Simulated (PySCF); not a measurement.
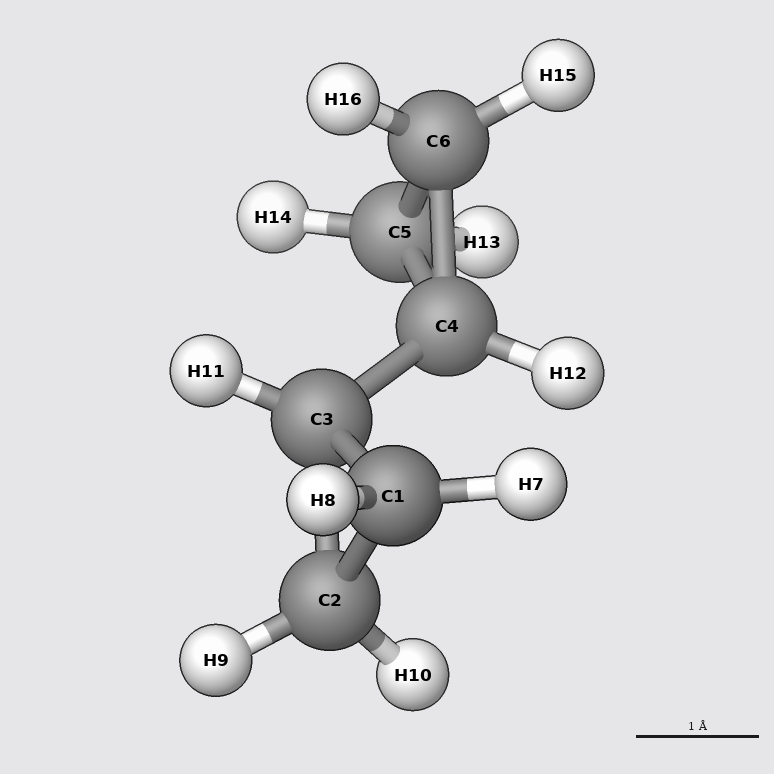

Atoms carry their numbers in the input. Geometry: a frame of a GFN2-xTB molecular-dynamics simulation, not a minimum.

Which atoms are bonded, and how long are the bonds? Leave out bonds to hydrogen.

```tsv
bond	length (Å)	order
C1–C2	1.484	single
C1–C3	1.466	single
C2–C3	1.486	single
C3–C4	1.563	single
C4–C5	1.503	single
C4–C6	1.519	single
C5–C6	1.497	single
```

The PBE0/pcSseg-1 NMR shielding run behind this (16 atoms in its input) took 40 s (wall time) on one thread (processor not recorded).
